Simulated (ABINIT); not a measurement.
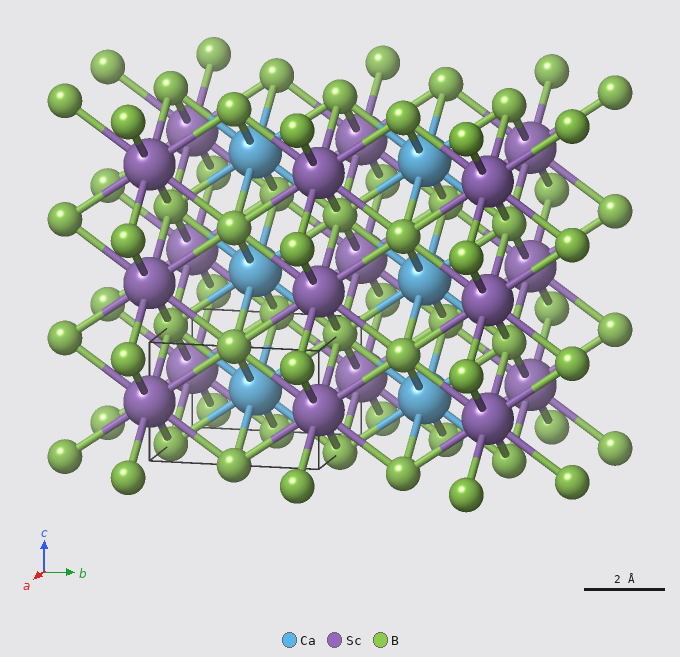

Figure 1. The input geometry (ball-and-stick view of the cell of the calculation, repeated 1 × 2 × 3, seen slightly off an axis; bonded neighbours outside the cell are drawn too). An atom can appear more than once, as a periodic image. Near neighbours in the periodic cell (some may lie outside the picture): Ca has 8 B at 2.68 Å; Sc has 8 B at 2.68 Å; B has 4 Ca at 2.68 Å and 4 Sc at 2.68 Å.

**Optical-spectrum calculation, with input and output: CaScB2 (part 1 of 2)**

The run: optical-spectrum calculation of CaScB2 (P4/mmm, 4 atoms in the cell). Method and program: Kohn-Sham DFT of a periodic cell, LDA, HGH LDA, no spin polarisation (ABINIT 10.8.3).

The structure was built on a prototype by a generator; it need not be a known phase.

The input:
```
# Datasets
ndtset 3

# Pseudopotentials
pp_dirpath "./"
pseudos "Ca.hgh, Sc.hgh, B.hgh"

# Structure
acell 3*1.0 Angstrom
rprim
     4.4100300000     0.0000000000     0.0000000000
     0.0000000000     4.4100300000     0.0000000000
     0.0000000000     0.0000000000     3.0599500000
ntypat 3
znucl 20 21 5
natom 4
typat 1 2 3 3
xred
            1/2            1/2            1/2
            0.0            0.0            1/2
            1/2            0.0            0.0
            0.0            1/2            0.0

# Plane-wave basis
ecut 27.0

# k points
ngkpt 8 8 10
nshiftk 1
shiftk 0.5 0.5 0.5
istwfk *1

# Exchange and correlation
ixc 7

# Bands and occupations
occopt 3
tsmear 0.05 eV

# SCF cycle
nstep 80

# Output
iomode 3
prteig 0
prtebands 0

# Dataset 1: ground state
nband1 10
tolvrs1 1.0e-12
prtden1 1
prtwf1 0
kptopt1 1

# Dataset 2: empty bands at fixed density
iscf2 -3
getden2 1
nband2 18
nbdbuf2 4
tolwfr2 1.0e-12
nstep2 120
prtden2 0
kptopt2 1

# Dataset 3: wave functions and velocity matrix elements in the full zone
optdriver3 8
wfk_task3 "wfk_optics_fullbz"
getwfk3 2
nband3 14
kptopt3 1
prtevk3 1
inclvkb3 2
```

File optic.abi:
```
&FILES
 ddkfile_1 = 'runo_DS3_1_EVK.nc',
 ddkfile_2 = 'runo_DS3_2_EVK.nc',
 ddkfile_3 = 'runo_DS3_3_EVK.nc',
 wfkfile = 'runo_DS3_WFK.nc'
/
&PARAMETERS
 broadening = 0.003675,
 domega = 0.002,
 maxomega = 0.8,
 scissor = 0.000000,
 tolerance = 0.002
/
&COMPUTATIONS
 num_lin_comp = 2,
 lin_comp = 11,33,
 num_nonlin_comp = 0
/
```

Hardware: 1 thread of Intel Xeon (Sapphire Rapids), 176 GiB of memory available, shared host.

Run as:
```bash
abinit run.abi > log 2>&1
optic optic.abi > optic.log 2>&1
```

What the program printed:
```
.Version 10.8.3 of ABINIT
 DATASET    1 : space group P4/m m m (#123); Bravais tP (primitive tetrag.)
================================================================================
 Values of the parameters that define the memory need for DATASET  1.
     intxc =       0    ionmov =       0      iscf =       7    lmnmax =       6
     lnmax =       6     mgfft =      40  mpssoang =       3    mqgrid =    3001
     natom =       4  nloc_mem =       1    nspden =       1   nspinor =       1
    nsppol =       1      nsym =      16    n1xccc =       0    ntypat =       3
    occopt =       3   xclevel =       1
       mpw =        2709          nfft =       48000          nkpt =          50
================================================================================
================================================================================

 DATASET    2 : space group P4/m m m (#123); Bravais tP (primitive tetrag.)
================================================================================
 Values of the parameters that define the memory need for DATASET  2.
     intxc =       0    ionmov =       0      iscf =      -3    lmnmax =       6
     lnmax =       6     mgfft =      40  mpssoang =       3    mqgrid =    3001
     natom =       4  nloc_mem =       1    nspden =       1   nspinor =       1
    nsppol =       1      nsym =      16    n1xccc =       0    ntypat =       3
    occopt =       3   xclevel =       1
       mpw =        2709          nfft =       48000          nkpt =          50
================================================================================
================================================================================

 DATASET    3 : space group P4/m m m (#123); Bravais tP (primitive tetrag.)
================================================================================
 Values of the parameters that define the memory need for DATASET  3.
     intxc =       0    ionmov =       0      iscf =       7    lmnmax =       6
     lnmax =       6     mgfft =      40  mpssoang =       3    mqgrid =    3001
     natom =       4  nloc_mem =       1    nspden =       1   nspinor =       1
    nsppol =       1      nsym =      16    n1xccc =       0    ntypat =       3
    occopt =       3   xclevel =       1
       mpw =        2709          nfft =       48000          nkpt =          50
================================================================================
================================================================================

--------------------------------------------------------------------------------
------------- Echo of variables that govern the present computation ------------
--------------------------------------------------------------------------------
 -outvars: echo values of preprocessed input variables --------
            acell      1.8897261259E+00  1.8897261259E+00  1.8897261259E+00 Bohr
              amu      4.00780000E+01  4.49559100E+01  1.08110000E+01
             ecut      2.70000000E+01 Hartree
           getden1          0
           getden2          1
           getden3          0
           getwfk1          0
           getwfk2          0
           getwfk3          2
             iscf1          7
             iscf2         -3
             iscf3          7
              ixc           7
           jdtset        1    2    3
         kptrlatt        8    0    0      0    8    0      0    0   10
          kptrlen      5.78246746E+01
            natom           4
            nband1         10
            nband2         18
            nband3         14
           nbdbuf1          0
           nbdbuf2          4
           nbdbuf3          0
           ndtset           3
            ngfft          40      40      30
             nkpt          50
            nstep1         80
            nstep2        120
            nstep3         80
             nsym          16
           ntypat           3
           occopt           3
        optdriver1          0
        optdriver2          0
        optdriver3          8
           prtden1          1
           prtden2          0
           prtden3          1
        prtebands           0
           prteig           0
           prtevk1          0
           prtevk2          0
           prtevk3          1
            prtwf1          0
            prtwf2          1
            prtwf3          1
            rprim      4.4100300000E+00  0.0000000000E+00  0.0000000000E+00
                       0.0000000000E+00  4.4100300000E+00  0.0000000000E+00
                       0.0000000000E+00  0.0000000000E+00  3.0599500000E+00
           shiftk      5.00000000E-01  5.00000000E-01  5.00000000E-01
          spgroup         123
           tolvrs1     1.00000000E-12
           tolvrs2     0.00000000E+00
           tolvrs3     0.00000000E+00
           tolwfr1     0.00000000E+00
           tolwfr2     1.00000000E-12
           tolwfr3     0.00000000E+00
           tsmear      1.83746611E-03 Hartree
            typat      1  2  3  3
         wfk_task1          0
         wfk_task2          0
         wfk_task3          7
           xangst      2.2050150000E+00  2.2050150000E+00  1.5299750000E+00
                       0.0000000000E+00  0.0000000000E+00  1.5299750000E+00
                       2.2050150000E+00  0.0000000000E+00  0.0000000000E+00
                       0.0000000000E+00  2.2050150000E+00  0.0000000000E+00
            xcart      4.1668744535E+00  4.1668744535E+00  2.8912337295E+00
                       0.0000000000E+00  0.0000000000E+00  2.8912337295E+00
                       4.1668744535E+00  0.0000000000E+00  0.0000000000E+00
                       0.0000000000E+00  4.1668744535E+00  0.0000000000E+00
             xred      5.0000000000E-01  5.0000000000E-01  5.0000000000E-01
                       0.0000000000E+00  0.0000000000E+00  5.0000000000E-01
                       5.0000000000E-01  0.0000000000E+00  0.0000000000E+00
                       0.0000000000E+00  5.0000000000E-01  0.0000000000E+00
            znucl       20.00000   21.00000    5.00000

================================================================================

 chkinp: Checking input parameters for consistency, jdtset=   1.

 chkinp: Checking input parameters for consistency, jdtset=   2.

 chkinp: Checking input parameters for consistency, jdtset=   3.

================================================================================
== DATASET  1 ==================================================================

--- !DatasetInfo
iteration_state: {dtset: 1, }
dimensions: {natom: 4, nkpt: 50, mband: 10, nsppol: 1, nspinor: 1, nspden: 1, mpw: 2709, }
cutoff_energies: {ecut:  27.0, pawecutdg:  -1.0, }
electrons: {nelect:   1.10000000E+01, charge:   0.00000000E+00, occopt:   3.00000000E+00, tsmear:   1.83746611E-03, }
meta: {optdriver: 0, ionmov: 0, optcell: 0, iscf: 7, paral_kgb: 0, }
...

 Exchange-correlation functional for the present dataset will be:
  LDA: Perdew-Wang 92 LSD fit to Ceperley-Alder data - ixc=7
  J.P.Perdew and Y.Wang, PRB 45, 13244 (1992)

 Real(R)+Recip(G) space primitive vectors, cartesian coordinates (Bohr,Bohr^-1):
 R(1)=  8.3337489  0.0000000  0.0000000  G(1)=  0.1199940  0.0000000  0.0000000
 R(2)=  0.0000000  8.3337489  0.0000000  G(2)=  0.0000000  0.1199940  0.0000000
 R(3)=  0.0000000  0.0000000  5.7824675  G(3)=  0.0000000  0.0000000  0.1729366
 Unit cell volume ucvol=  4.0160029E+02 bohr^3
 Angles (23,13,12)=  9.00000000E+01  9.00000000E+01  9.00000000E+01 degrees

 getcut: wavevector=  0.0000  0.0000  0.0000  ngfft=  40  40  30
         ecut(hartree)=     27.000   => boxcut(ratio)=   2.05198

--- Pseudopotential description ------------------------------------------------
- pspini: atom type   1  psp file is ./Ca.hgh
  20.00000   2.00000     10605                znucl, zion, pspdat
    3    1    2    0      2001   0.00000      pspcod,pspxc,lmax,lloc,mmax,r2well

 pspatm : COMMENT -
  the projectors are not normalized,
  so that the KB energies are not consistent with
  definition in PRB44, 8503 (1991).
  However, this does not influence the results obtained hereafter.

- pspini: atom type   2  psp file is ./Sc.hgh
  21.00000   3.00000     10605                znucl, zion, pspdat
    3    1    2    0      2001   0.00000      pspcod,pspxc,lmax,lloc,mmax,r2well

 pspatm : COMMENT -
  the projectors are not normalized,
  so that the KB energies are not consistent with
  definition in PRB44, 8503 (1991).
  However, this does not influence the results obtained hereafter.

- pspini: atom type   3  psp file is ./B.hgh
   5.00000   3.00000     10605                znucl, zion, pspdat
    3    1    1    0      2001   0.00000      pspcod,pspxc,lmax,lloc,mmax,r2well

 pspatm : COMMENT -
  the projectors are not normalized,
  so that the KB energies are not consistent with
  definition in PRB44, 8503 (1991).
  However, this does not influence the results obtained hereafter.

   1.93554354E+02                                ecore*ucvol(ha*bohr**3)
--------------------------------------------------------------------------------

================================================================================

--- !BeginCycle
iteration_state: {dtset: 1, }
solver: {iscf: 7, nstep: 80, nline: 4, wfoptalg: 0, }
tolerances: {tolvrs: 1.00E-12, }
...

     iter   Etot(hartree)      deltaE(h)  residm     vres2
 ETOT  1  -8.0066081420176    -8.007E+00 5.440E-02 3.625E+02
 ETOT  2  -8.0443711083342    -3.776E-02 1.514E-02 5.581E+02
 ETOT  3  -8.1850404672454    -1.407E-01 4.210E-03 1.182E+01
 ETOT  4  -8.1876797805942    -2.639E-03 2.260E-03 4.847E-01
 ETOT  5  -8.1878200242918    -1.402E-04 1.171E-03 1.533E-02
 ETOT  6  -8.1878271399483    -7.116E-06 7.252E-04 1.396E-04
 ETOT  7  -8.1878278485184    -7.086E-07 3.709E-04 1.146E-04
 ETOT  8  -8.1878279951282    -1.466E-07 2.947E-04 2.193E-06
 ETOT  9  -8.1878280178951    -2.277E-08 1.110E-04 9.387E-07
 ETOT 10  -8.1878280227678    -4.873E-09 1.789E-04 1.323E-08
 ETOT 11  -8.1878280236477    -8.799E-10 7.349E-05 1.618E-08
 ETOT 12  -8.1878280238373    -1.895E-10 1.205E-04 1.157E-09
 ETOT 13  -8.1878280238758    -3.856E-11 4.957E-05 1.255E-10
 ETOT 14  -8.1878280238841    -8.249E-12 7.977E-05 1.592E-10
 ETOT 15  -8.1878280238859    -1.855E-12 3.248E-05 6.966E-12
 ETOT 16  -8.1878280238863    -3.446E-13 5.131E-05 6.364E-12
 ETOT 17  -8.1878280238865    -2.061E-13 3.499E-05 6.176E-13

 At SCF step   17       vres2   =  6.18E-13 < tolvrs=  1.00E-12 =>converged.

 Cartesian components of stress tensor (hartree/bohr^3)
  sigma(1 1)=  4.60154369E-04  sigma(3 2)=  0.00000000E+00
  sigma(2 2)=  4.60154369E-04  sigma(3 1)=  0.00000000E+00
  sigma(3 3)=  4.76897645E-04  sigma(2 1)=  0.00000000E+00
```

Cost: the ABINIT run behind this (4 atoms in its input) took 3.4 min on one thread of Intel Xeon Platinum 8488C (Sapphire Rapids). The machine was shared, so the time is rough.
